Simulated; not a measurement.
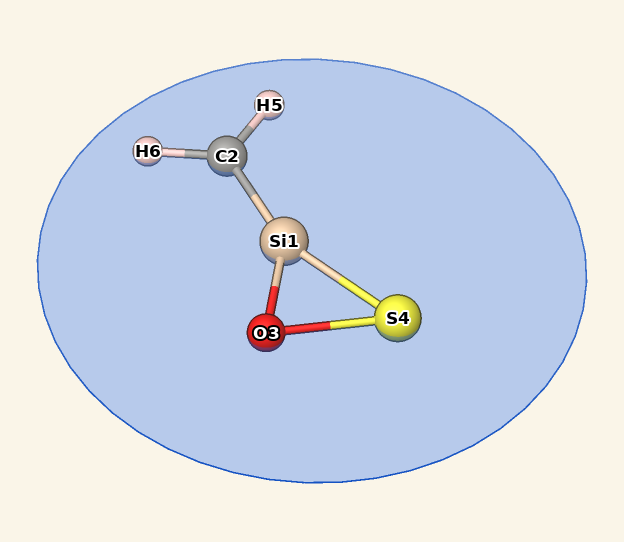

A disc through the centre of mass is drawn in. Depth is shown by fading: the farther an atom, the more it takes the colour of the background. Computed geometry: PBE0-D4/def2-TZVP optimisation. No frequency run is at hand to confirm it as a minimum.

Is the plane of the disc a mirror plane of the structure?

Yes. The reflection leaves Si1, C2, O3, S4, H5, H6 in place. The point group is Cs.

The PBE0-D4/def2-TZVP run behind this (6 atoms in its input) took 21 s of wall time on 2 threads of Arm Neoverse V2. The host was shared, so the time is rough. The program was a development build.
